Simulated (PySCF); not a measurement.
The calculation's input:

```
{"job": {"kind": "uv", "xc": "CAM-B3LYP", "basis": "def2-SVPD", "nstates": 8, "ntriplets": 3}, "charge": 0, "multiplicity": 1}
F      2.560083     1.056188    -0.022110
Si     1.828597    -0.367647     0.017673
N      0.133469     0.032386    -0.002662
C     -0.920358    -0.853659     0.017835
C     -2.059795    -0.115944    -0.009217
N     -1.746506     1.212340    -0.045829
C     -0.455344     1.269136    -0.041064
H      2.181298    -0.987395     1.282178
H      2.192463    -1.063880    -1.203096
H     -0.754773    -1.910824     0.049273
H     -3.080310    -0.441556    -0.004872
H      0.122373     2.170170    -0.064136
```

Run with:

```sh
OMP_NUM_THREADS=1 python probes_run.py task.json out
```

Geometry: GFN2-xTB.

All numbers below come from CAM-B3LYP/def2-SVPD, SCF density, gas phase in PySCF 2.14.0.

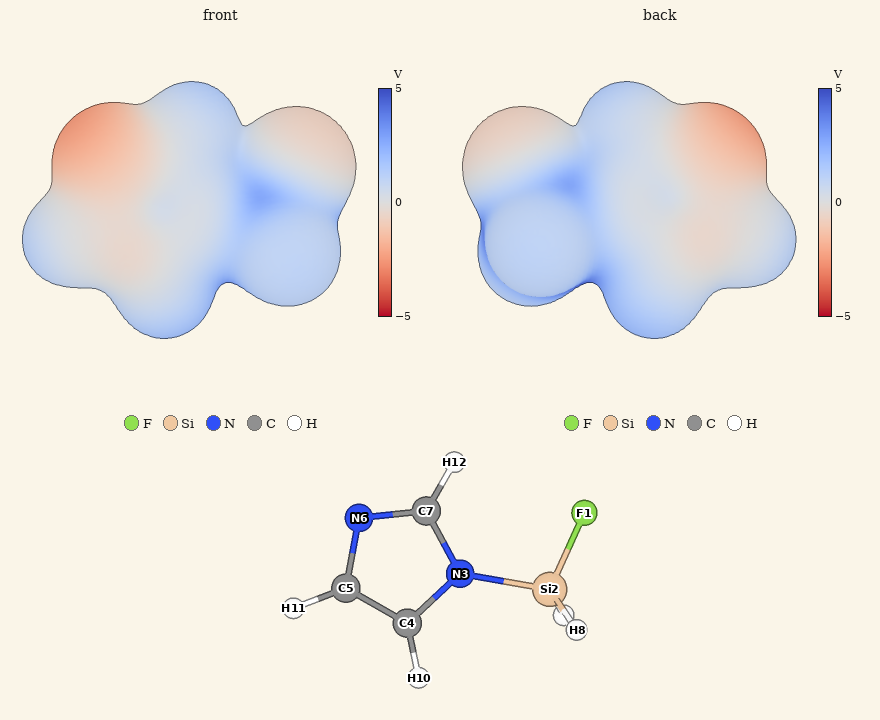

C3H5FN2Si. The electrostatic potential painted on the density surface at 0.004 e/bohr³, seen from the front and from behind; the colour scale runs from red (negative) to blue (positive). The bare structure is drawn below in the same view.

Which sites attract a positive test charge, and which a negative one?

A positive charge is drawn to the negative regions and a negative charge to the positive ones. The most negative region (about −2.4 V, or −55 kcal/mol for a unit charge) lies over N6, the most positive (about +3.9 V, or +90 kcal/mol for a unit charge) over Si2. N6 is a likely acceptor of a hydrogen bond.

What dipole moment does the calculation give?

Its dipole moment is 3.82 D.

Run time: the TDDFT CAM-B3LYP/def2-SVPD run behind this (12 atoms in its input) took 36 s of wall time on one thread of Arm Neoverse V2, with a peak memory of 0.8 GiB. The host was shared, so the time is rough.
